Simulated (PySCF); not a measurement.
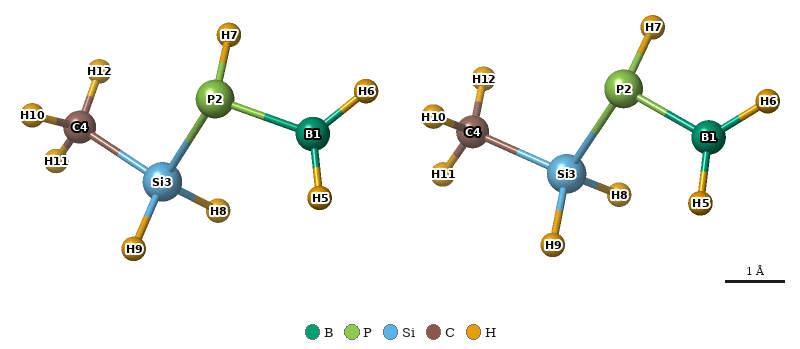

Two geometries of CH$_{8}$BPSi, drawn at one scale. One is the start of a relaxation, the other its converged end. Style: ball-and-stick. Shown at a tilt.

These are results of PySCF, PBE0-D3(BJ)/def2-SVP geometry optimisation, gas phase, not measurements. 

Q: Which geometry has the lower energy?

A: The right one is the relaxed one. The start comes from GFN2-xTB. The largest move after the best rigid fit is that of H7, 0.48 Å. Largest moves by element: H 0.48 Å, P 0.32 Å, Si 0.22 Å, B 0.18 Å, C 0.15 Å. Near-neighbour distances that change, for instance: P2–H7 1.379 → 1.420 Å, B1–H5 1.171 → 1.208 Å, Si3–H9 1.467 → 1.494 Å, Si3–C4 1.900 → 1.876 Å. Bond angles that change, for instance: Si3–P2–H7 101.1° → 105.8°, B1–P2–H7 103.6° → 107.4°, P2–Si3–C4 106.5° → 110.0°. Among other motions, groups turn about P2–Si3 by about 25°. After 9 geometry steps the energy has fallen by 3.06 kcal/mol. The largest force component goes from 0.93 to 0.02 eV/Å. The run took roughly 60 core-seconds on a shared host.
